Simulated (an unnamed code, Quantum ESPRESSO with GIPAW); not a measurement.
# From a model of Ca₂B₆Si₄O₁₉ glass to its ¹¹B spectrum

The model of borosilicate glass has 31 atoms (Ca₂B₆Si₄O₁₉). It was melted and quenched by classical molecular dynamics and then relaxed with PBE. GIPAW shieldings (PBE, Quantum ESPRESSO) of its 6 B atoms became shifts by a line fitted to 4 measured values of crystals (zero: BF₃·OEt₂), with a scatter of 0.2 ppm, and field gradients by the unnamed code gave the quadrupolar shapes. The spectrum is drawn for fast spinning at 14.1 T, each atom's line broadened by 1.5 ppm. The legend counts the atoms of each kind, where the number in square brackets is that of bonded anions.

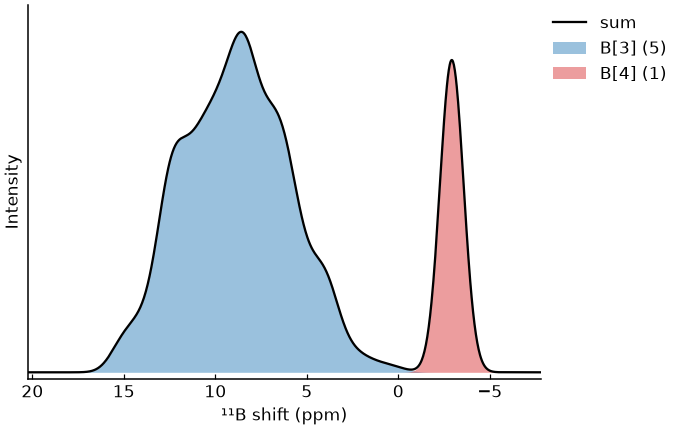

On average the isotropic shift is 13.0 ppm for B[3] and −2.8 ppm for B[4] (one atom). No two atoms of a glass have quite the same surroundings, which spreads their shifts into a band. Its humps here come from there being just 6 atoms. At 14.1 T the second-order quadrupolar effect moves the lines to the right of these isotropic shifts, by 3.5 ppm on average, and gives them a tail; both fall with the square of the field. With so few atoms and so fast a quench the model tells how the surroundings show in the spectrum, not how common each is in a real glass.

Values given without a source come from calculations.

Wall times in the study that this comes from, which may hold more runs than are used here (PBE, Ca2Si4B6O19, 31 atoms, k-mesh 2×2×2), on shared hosts:

| program | run | cutoff | hardware | wall time |
| --- | --- | --- | --- | --- |
| unnamed code | cell relaxation | 420 eV | 4 threads of Arm Neoverse V1 | 3.5 min |
| unnamed code | SCF and fields at the nuclei | 420 eV | 4 threads of Arm Neoverse V1 | 14 s |

Each time is that of one step. Some steps read the files of earlier runs, which need not all be listed here.

[This study's Quantum ESPRESSO runs used a patched development version (8.0dev).]
